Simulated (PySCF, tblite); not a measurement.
# C₅H₈: changes of charge, electronic excitations, EPR parameters, part 3 of 3

tblite 0.8.0 and PySCF 2.14.0. Atoms count from 0. The steps go on from the part before.

## 14. Single point (C5H8): wB97X-D3(BJ)/ma-def2-TZVP in acetonitrile

Geometry: PBE0-D3(BJ)/def2-SVP.

The job: settings as JSON, then the geometry in Å.

```
{"job": {"kind": "sp", "xc": "wB97X", "basis": "ma-def2-TZVP", "d3": "d3bj", "grid": 2, "solvent": "acetonitrile"}, "charge": 0, "multiplicity": 1}
C      2.707312     0.411260     0.373165
C      1.336973    -0.013530     0.132498
C      0.196815    -0.373337    -0.070240
C     -1.185671    -0.780306    -0.301750
C     -2.208195     0.276919     0.110887
H      2.773939     1.060994     1.260106
H      3.108359     0.975017    -0.483932
H      3.369071    -0.452707     0.543056
H     -1.379150    -1.719721     0.244811
H     -1.313720    -1.026557    -1.370172
H     -2.120398     0.512330     1.181775
H     -2.056121     1.210752    -0.450192
H     -3.232515    -0.076393    -0.080754
```

What it wrote:

```text
final grid: 99016 points
cycle   1  E = -195.4689394455  dE = -4.677e-04  |g| = 1.119e-02  |ddm| = 4.512e-01
cycle   2  E = -195.4689879355  dE = -4.849e-05  |g| = 5.736e-03  |ddm| = 1.104e-01
cycle   3  E = -195.4689977795  dE = -9.844e-06  |g| = 1.419e-03  |ddm| = 2.036e-02
cycle   4  E = -195.4689993204  dE = -1.541e-06  |g| = 7.453e-04  |ddm| = 1.529e-02
cycle   5  E = -195.4689994675  dE = -1.471e-07  |g| = 1.932e-04  |ddm| = 1.999e-03
cycle   6  E = -195.4689994797  dE = -1.215e-08  |g| = 5.663e-05  |ddm| = 8.240e-04
cycle   7  E = -195.4689994809  dE = -1.244e-09  |g| = 1.351e-05  |ddm| = 4.168e-04
converged SCF energy = -195.4689994809
```

Run time: 9.7 s. Hardware: 1 thread of Arm Neoverse V1, shared host; peak memory 0.81 GiB.

## 15. Single point (C5H8+ (doublet), C[C]=[C+]CC): wB97X-D3(BJ)/ma-def2-TZVP in acetonitrile

Geometry: PBE0-D3(BJ)/def2-SVP.

The job: settings as JSON, then the geometry in Å.

```
{"job": {"kind": "sp", "xc": "wB97X", "basis": "ma-def2-TZVP", "d3": "d3bj", "grid": 2, "solvent": "acetonitrile"}, "charge": 1, "multiplicity": 2}
C      2.725164     0.382665     0.388569
C      1.372441     0.003163     0.173164
C      0.181398    -0.323265    -0.035527
C     -1.165546    -0.706056    -0.270270
C     -2.263808     0.276216     0.108290
H      2.823908     1.081556     1.236066
H      3.059193     0.936810    -0.517993
H      3.388854    -0.491235     0.492676
H     -1.282999    -1.701265     0.225204
H     -1.210451    -1.019608    -1.341675
H     -2.236357     0.507616     1.182424
H     -2.165351     1.215814    -0.453363
H     -3.240858    -0.165918    -0.125573
```

What it wrote:

```text
final grid: 99016 points
cycle   1  E = -195.2097108073  dE = -6.614e-04  |g| = 7.606e-03  |ddm| = 4.559e-01
cycle   2  E = -195.2097717796  dE = -6.097e-05  |g| = 3.230e-03  |ddm| = 1.126e-01
cycle   3  E = -195.2097812748  dE = -9.495e-06  |g| = 1.368e-03  |ddm| = 2.416e-02
cycle   4  E = -195.2097840399  dE = -2.765e-06  |g| = 5.495e-04  |ddm| = 1.572e-02
cycle   5  E = -195.2097844262  dE = -3.863e-07  |g| = 2.554e-04  |ddm| = 2.170e-03
cycle   6  E = -195.2097845907  dE = -1.645e-07  |g| = 1.287e-04  |ddm| = 1.051e-03
cycle   7  E = -195.2097846475  dE = -5.682e-08  |g| = 5.499e-05  |ddm| = 7.235e-04
cycle   8  E = -195.2097846553  dE = -7.835e-09  |g| = 1.477e-05  |ddm| = 2.350e-04
converged SCF energy = -195.2097846553
```

Run time: 16 s. Hardware: 1 thread of Arm Neoverse V1, shared host; peak memory 0.82 GiB.

## 16. Changes of charge: wB97X-D3(BJ)/ma-def2-TZVP

This step combines the energies above: geometries from PBE0-D3(BJ)/def2-SVP, zero-point and thermal terms from PBE0-D3(BJ)/def2-SVP.

The job: settings as JSON, then the geometry in Å.

```
{"job": {"kind": "rx", "dirs": [1], "geom": {"xc": "PBE0", "basis": "def2-SVP", "d3": "d3bj", "grid": 1}, "hess": 1, "level": {"xc": "wB97X", "basis": "ma-def2-TZVP", "d3": "d3bj", "solvents": ["acetonitrile"]}}, "charge": 0, "multiplicity": 1}
C      2.707312     0.411260     0.373165
C      1.336973    -0.013530     0.132498
C      0.196815    -0.373337    -0.070240
C     -1.185671    -0.780306    -0.301750
C     -2.208195     0.276919     0.110887
H      2.773939     1.060994     1.260106
H      3.108359     0.975017    -0.483932
H      3.369071    -0.452707     0.543056
H     -1.379150    -1.719721     0.244811
H     -1.313720    -1.026557    -1.370172
H     -2.120398     0.512330     1.181775
H     -2.056121     1.210752    -0.450192
H     -3.232515    -0.076393    -0.080754
```

Output (the driver's rows laid out field by field):

```text
ionisation and electron attachment, wB97X-D3(BJ)/ma-def2-TZVP // PBE0-D3(BJ)/def2-SVP

row 1
  change                  oxidation
  charge                  1
  multiplicity            2
  vertical_ev             9.4034
  vertical_s2             0.752
  formula                 C5H8
  smiles                  C[C]=[C+]CC
  kept                    yes
  pieces                  1
  point_group             C1
  adiabatic_electronic_ev 9.2889
  adiabatic_ev            9.17
  free_energy_ev          9.1355
  s2                      0.753
  bonds_moved             1 2 1.213 1.252; 2 3 1.46 1.42; 0 1 1.455 1.421; 3 8 1.104 1.118
  spin_on                 1 C 0.432; 2 C 0.377
  charge_moved            1 C 0.287; 2 C 0.284; 6 H 0.084; 8 H 0.081
  vertical_back_ev        8.9866
  relaxation_parent_ev    0.3023
  relaxation_ion_ev       0.1146
  reorganisation_ev       0.4169
  solution                solvent acetonitrile, absolute_potential_v 6.9002, solvation_parent_kj -12.46, solvation_ion_kj -228.13
```

It took 11 min on 1 thread of Arm Neoverse V1, shared host; peak memory 0.82 GiB.

Energy taken up on oxidation, or given off on reduction (eV; adiabatic with zero-point energy):

| change | product | vertical | adiabatic | free energy | reorganisation | ⟨S²⟩ |
| --- | --- | --- | --- | --- | --- | --- |
| oxidation (multiplicity 2) | C[C]=[C+]CC | 9.40 | 9.17 | 9.14 | 0.42 | 0.75 |

On oxidation to multiplicity 2 charge changes most on C1 (+0.29 e), C2 (+0.28 e), H6 (+0.08 e); the spin sits on C1 (0.43), C2 (0.38); the bond C1–C2 goes from 1.213 to 1.252 Å; the absolute potential is 6.90 V in acetonitrile.

## 17. Electronic excitations: TDDFT PBE0/def2-SVPD

Settings changed since step 16:

```diff
@@ -1,2 +1,2 @@
-{"job": {"kind": "rx", "dirs": [1], "geom": {"xc": "PBE0", "basis": "def2-SVP", "d3": "d3bj", "grid": 1}, "hess": 1, "level": {"xc": "wB97X", "basis": "ma-def2-TZVP", "d3": "d3bj", "solvents": ["acetonitrile"]}}, "charge": 0, "multiplicity": 1}
+{"job": {"kind": "uv", "xc": "PBE0", "basis": "def2-SVPD", "nstates": 6, "ntriplets": 0}, "charge": 0, "multiplicity": 1}
 C      2.707312     0.411260     0.373165
```

With the program's defaults for keys left out, this is: TDDFT PBE0/def2-SVPD, vertical, gas phase, core orbitals frozen in the response.

What it wrote:

```text
coarse grid: 10392 points
cycle   1  E = -194.8462766202  dE =  3.441e-01  |g| = 3.450e-01  |ddm| = 6.756e+00
cycle   2  E = -194.8517247518  dE = -5.448e-03  |g| = 3.193e-01  |ddm| = 1.894e+00
cycle   3  E = -194.8808352037  dE = -2.911e-02  |g| = 3.914e-02  |ddm| = 6.601e-01
cycle   4  E = -194.8808646438  dE = -2.944e-05  |g| = 3.790e-02  |ddm| = 1.052e-01
cycle   5  E = -194.8812179565  dE = -3.533e-04  |g| = 6.632e-03  |ddm| = 5.356e-02
cycle   6  E = -194.8812281273  dE = -1.017e-05  |g| = 1.640e-03  |ddm| = 2.294e-02
cycle   7  E = -194.8812288223  dE = -6.950e-07  |g| = 2.021e-04  |ddm| = 4.227e-03
final grid: 99016 points
cycle   8  E = -194.9119478456  dE = -2.204e-05  |g| = 6.330e-03  |ddm| = 9.610e-02
cycle   9  E = -194.9119466250  dE =  1.221e-06  |g| = 6.755e-03  |ddm| = 2.000e-02
cycle  10  E = -194.9119585808  dE = -1.196e-05  |g| = 5.131e-04  |ddm| = 1.006e-02
cycle  11  E = -194.9119586360  dE = -5.517e-08  |g| = 2.508e-04  |ddm| = 1.122e-03
cycle  12  E = -194.9119586501  dE = -1.412e-08  |g| = 8.326e-05  |ddm| = 4.060e-04
cycle  13  E = -194.9119586519  dE = -1.773e-09  |g| = 1.087e-05  |ddm| = 1.581e-04
cycle  14  E = -194.9119586519  dE = -3.109e-11  |g| = 1.275e-06  |ddm| = 4.113e-05
converged SCF energy = -194.9119586519

Static polarisability (au): isotropic 62.729, principal 48.157 51.417 88.615

Singlet excitations
state   eV       nm        f      main configurations
  1   6.4050    193.6   0.00030   H->L 0.52, H->L+1 0.13, H-1->L+2 0.12
  2   6.6183    187.3   0.02315   H-1->L 0.76, H->L+2 0.17
  3   6.6735    185.8   0.00135   H-1->L+2 0.44, H->L 0.38, H->L+1 0.12
  4   6.7956    182.4   0.00509   H-1->L+2 0.40, H->L+1 0.38, H->L+3 0.10
  5   6.8204    181.8   0.00123   H-1->L+1 0.43, H->L+2 0.24, H-1->L 0.15
  6   7.3755    168.1   0.00304   H->L+3 0.54, H->L+1 0.33
```

Run time: 12 s. Hardware: 1 thread of Arm Neoverse V1, shared host; peak memory 0.69 GiB.

Frontier orbitals and where they lie:

| orbital | eV | atoms |
| --- | --- | --- |
| HOMO−3 | -10.30 | C4 36 %, C3 16 %, H12 16 % |
| HOMO−2 | -10.04 | C4 32 %, C3 19 %, H11 13 % |
| HOMO−1 | -7.14 | C1 38 %, C2 37 %, C0 8 % |
| HOMO | -7.09 | C1 37 %, C2 36 %, C3 8 % |
| LUMO | 0.69 | C4 16 %, C1 14 %, C3 13 % |
| LUMO+1 | 1.05 | C0 28 %, H7 14 %, C1 12 % |
| LUMO+2 | 1.52 | C1 23 %, C2 22 %, C0 13 % |

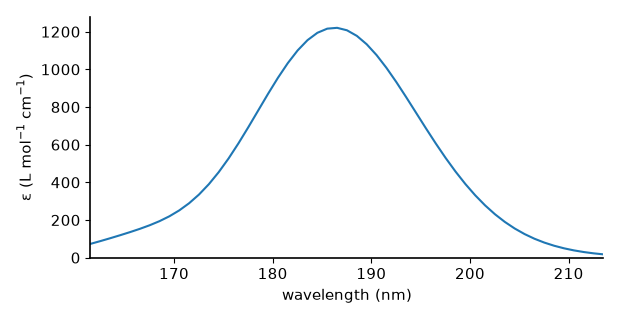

Absorption spectrum: each of the 6 states is a Gaussian band of 0.4 eV half-width at 1/e. Beyond the last state computed it falls off for lack of states.

Further results of this job:

| property | computed |
| --- | --- |
| dipole moment (D) | 0.06 |
| polarisability (Å³) | 9.30 |
| HOMO–LUMO gap (eV) | 7.78 |
| −ε(HOMO) (eV) | 7.09 |

## 18. EPR parameters (C₅H₈+ (doublet), C[C]=[C+]CC): UKS B3LYP, pcH-1 on C H

The job: settings as JSON, then the geometry in Å.

```
{"job": {"kind": "epr", "basis": "pcH-1"}, "charge": 1, "multiplicity": 2}
C      2.725164     0.382665     0.388569
C      1.372441     0.003163     0.173164
C      0.181398    -0.323265    -0.035527
C     -1.165546    -0.706056    -0.270270
C     -2.263808     0.276216     0.108290
H      2.823908     1.081556     1.236066
H      3.059193     0.936810    -0.517993
H      3.388854    -0.491235     0.492676
H     -1.282999    -1.701265     0.225204
H     -1.210451    -1.019608    -1.341675
H     -2.236357     0.507616     1.182424
H     -2.165351     1.215814    -0.453363
H     -3.240858    -0.165918    -0.125573
```

With the program's defaults for keys left out, this is: UKS B3LYP, pcH-1 on C H, non-relativistic, mean-field spin-orbit, GIAO.

What it wrote:

```text
UKS, coarse grid
  cycle   1  E = -194.95105866  |g| = 2.25e-01
  cycle   2  E = -194.93645490  |g| = 2.70e-01
  cycle   3  E = -194.97477045  |g| = 5.10e-02
  cycle   4  E = -194.97585445  |g| = 2.64e-02
  cycle   5  E = -194.97618464  |g| = 9.61e-03
  cycle   6  E = -194.97622615  |g| = 4.18e-03
  cycle   7  E = -194.97623552  |g| = 7.41e-04
UKS, final grid
  cycle   1  E = -194.97621740  |g| = 6.88e-04
  cycle   2  E = -194.97621714  |g| = 1.03e-03
  cycle   3  E = -194.97621773  |g| = 1.91e-04
  cycle   4  E = -194.97621775  |g| = 6.60e-05
  cycle   5  E = -194.97621775  |g| = 5.05e-05
  cycle   6  E = -194.97621776  |g| = 1.65e-05
E = -194.97621776 Eh   <S^2> = 0.7518 (exact 0.7500)
g shifts (ppm)      1          2          3
  rmc          -137       -137       -137
  gc              1         18         22
  oz_so         -14        719      16818
  total        -149        600      16703
hyperfine (MHz)  atom isotope    a_iso     a_fc   dipolar eigenvalues
    0   13C     -18.32     -18.32     -5.64     -3.62      9.27
    1   13C      15.84      15.84    -42.80    -36.75     79.54
    2   13C       7.92       7.92    -39.64    -31.01     70.65
    3   13C     -17.99     -17.99     -7.95     -5.78     13.73
    4   13C      -3.18      -3.18     -0.86      0.24      0.62
    5    1H      39.01      39.01     -4.35     -2.37      6.72
    6    1H     168.88     168.88     -6.35     -2.69      9.04
    7    1H      30.68      30.68     -4.13     -2.33      6.46
    8    1H     164.39     164.39     -7.13     -3.03     10.16
    9    1H     158.27     158.27     -7.04     -3.03     10.07
   10    1H      15.53      15.53     -2.23     -1.16      3.38
   11    1H      16.29      16.29     -2.22     -1.12      3.34
   12    1H      -1.98      -1.98     -1.40     -1.34      2.73
```

It took 24 s on 1 thread of Arm Neoverse V1, shared host; peak memory 0.62 GiB.

Principal g values 2.00217, 2.00292, 2.01902; g(iso) = 2.00804, against 2.00232 for a free electron.

Mean a(iso) over the nuclei that a row names, and the largest dipolar term of the row (other rows stand at the frozen geometry):

| nuclei | isotope | a(iso) (MHz) | a(iso) (G, at g = 2.0023) | largest dipolar term (MHz) |
| --- | --- | --- | --- | --- |
| H8, H9 | 1H | 161.3 | 57.6 | 10.2 |
| H5, H6, H7 | 1H | 79.5 | 28.4 | 9.0 |
| C0 | 13C | -18.3 | -6.5 | 9.3 |
| C3 | 13C | -18.0 | -6.4 | 13.7 |
| C1 | 13C | 15.8 | 5.7 | 79.5 |
| H10, H11, H12 | 1H | 9.9 | 3.5 | 3.4 |
| C2 | 13C | 7.9 | 2.8 | 70.6 |
| C4 | 13C | -3.2 | -1.1 | -0.9 |

Mulliken spin populations:

C0 -0.01; C1 0.42; C2 0.36; C3 0.00; C4 0.00; H5 0.01; H6 0.06; H7 0.01; H8 0.06; H9 0.06; H10 0.01; H11 0.01; H12 0.00

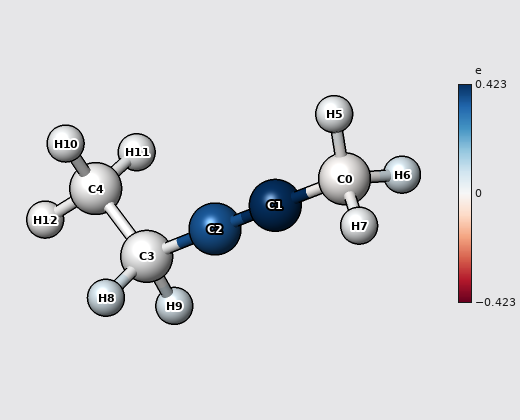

Mulliken spin populations, as colours on the atoms.

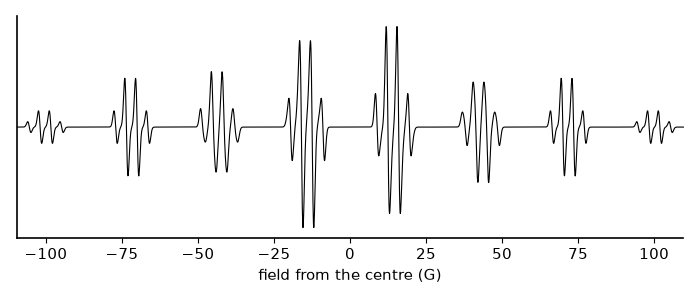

First-order isotropic spectrum (first derivative, main isotopes with spin only, couplings over 0.8 MHz, Gaussian width 0.5 G; couplings of the frozen geometry, rotation of groups not averaged beyond the rows shown).

## 19. Spectra of the species

The job: settings as JSON, then the geometry in Å.

```
{"job": {"kind": "rx", "dirs": [1], "geom": {"xc": "PBE0", "basis": "def2-SVP", "d3": "d3bj", "grid": 1}, "hess": 1, "level": {"xc": "wB97X", "basis": "ma-def2-TZVP", "d3": "d3bj", "solvents": ["acetonitrile"]}, "spectra": true}, "charge": 0, "multiplicity": 1}
C      2.707312     0.411260     0.373165
C      1.336973    -0.013530     0.132498
C      0.196815    -0.373337    -0.070240
C     -1.185671    -0.780306    -0.301750
C     -2.208195     0.276919     0.110887
H      2.773939     1.060994     1.260106
H      3.108359     0.975017    -0.483932
H      3.369071    -0.452707     0.543056
H     -1.379150    -1.719721     0.244811
H     -1.313720    -1.026557    -1.370172
H     -2.120398     0.512330     1.181775
H     -2.056121     1.210752    -0.450192
H     -3.232515    -0.076393    -0.080754
```

What it wrote:

```text
uv CC#CCC +0: TDDFT PBE0/def2-SVPD, vertical, gas phase, core orbitals frozen in the response
epr C[C]=[C+]CC +1: UKS B3LYP, pcH-1 on C H, non-relativistic, mean-field spin-orbit, GIAO
```

It took 36 s on 1 thread of Arm Neoverse V1, shared host; peak memory 0.62 GiB.

This step only lists the spectra that were run on the species above.

## 20. What came out

This closing draws on all 3 parts.

```
                                     quantity                                value
    strongest single infrared mode (GFN2-xTB)                 3030 cm⁻¹, 54 km/mol
                 zero-point energy (GFN2-xTB)                        69.7 kcal/mol
                                  point group                                   C1
         rotational constants (main isotopes)                20.63, 2.07, 1.95 GHz
ionisation energy (wB97X-D3(BJ)/ma-def2-TZVP)  vertical 9.40 eV, adiabatic 9.17 eV
              lowest singlet (PBE0/def2-SVPD)          6.41 eV (194 nm), f = 0.000
     brightest single state of those computed          state 2, 6.62 eV, f = 0.023
```

What this shows: The lowest mode is slightly imaginary (11i cm⁻¹), a soft motion within the noise of the Hessian, so the minimum is not strictly shown. The strongest single mode, at 3030 cm⁻¹, moves mainly H12. Unscaled tight-binding wavenumbers are off by several per cent, some by more. Its intensities can rank the bands wrongly. Over 3 steps the energy fell by 0.044 eV; of the close pairs, C1–C2 changed most, 1.198 to 1.213 Å (PBE0/def2-SVP). At wB97X-D3(BJ)/ma-def2-TZVP, relaxation with the zero-point term after oxidation moves the energy taken up from 9.40 eV (vertical) to 9.17 eV (adiabatic, with zero-point energy). The first singlet state (HOMO→LUMO 0.52, HOMO→LUMO+1 0.13) lies at 6.41 eV and is dark; of the 6 states computed, the strongest absorption comes from state 2 at 6.62 eV.
